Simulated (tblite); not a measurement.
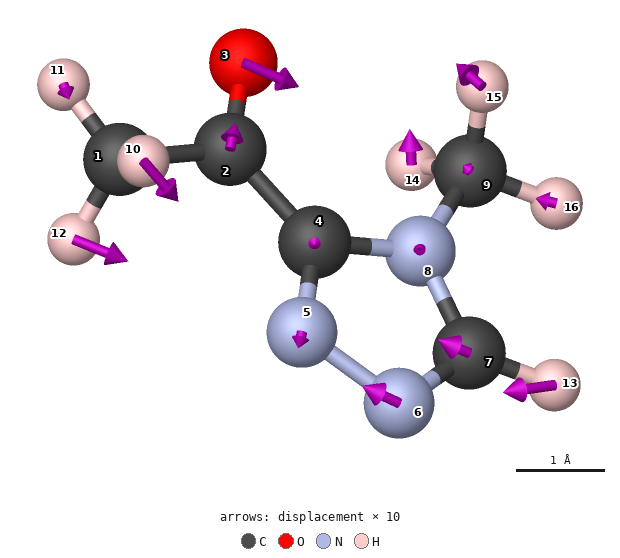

A relaxation of C5H7N3O. The starting structure is drawn; purple arrows show the displacements, magnified 10 times. The two geometries are superimposed by the best rigid fit.

A ball-and-stick model, seen at a tilt.

Computed with GFN2-xTB geometry optimisation, gas phase (tblite 0.8.0). 

Describe the change and its energy.

After 28 geometry steps the energy has fallen by 4.20 kcal/mol. O3 moves most after the best rigid fit: 0.073 Å. By element the largest moves are O 0.073 Å, H 0.069 Å, N 0.050 Å, C 0.043 Å. Among the contacts that change: N5–N6 1.380 → 1.326 Å, C2–O3 1.244 → 1.213 Å, C2–C4 1.444 → 1.466 Å, C1–C2 1.516 → 1.499 Å. Bond angles that change, for instance: C1–C2–O3 119.3° → 124.3°, H14–C9–H15 111.9° → 107.9°, H10–C1–H12 110.6° → 107.1°.
